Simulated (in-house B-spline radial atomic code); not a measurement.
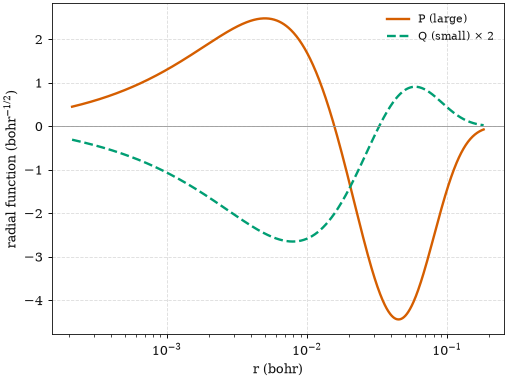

System: the americium ion Am⁹¹⁺, configuration [He] 2s2. All numbers are computed, not measured: Dirac-Hartree-Fock, average of configuration, Fermi nucleus, basis-set limit (an in-house B-spline radial code).

The plot shows the large and small radial components of one occupied spinor.

### Which spinor (n, l, j) is it?

It is 2s1/2. The spinor has κ = −1: the large component has l = 0 and 1 radial node (r = 0.0157 bohr), the small one has l = 1. The small component carries 3.5 % of the norm; ⟨r⟩ = 0.0519 bohr and the eigenvalue is −35.16 keV. The nodes of P give n − l − 1 and its extent picks the shell; Q has as many nodes as P for κ < 0 and one more for κ > 0.

Timing: a run of the calculation behind this took 0.18 s of wall time on one thread (processor not recorded).
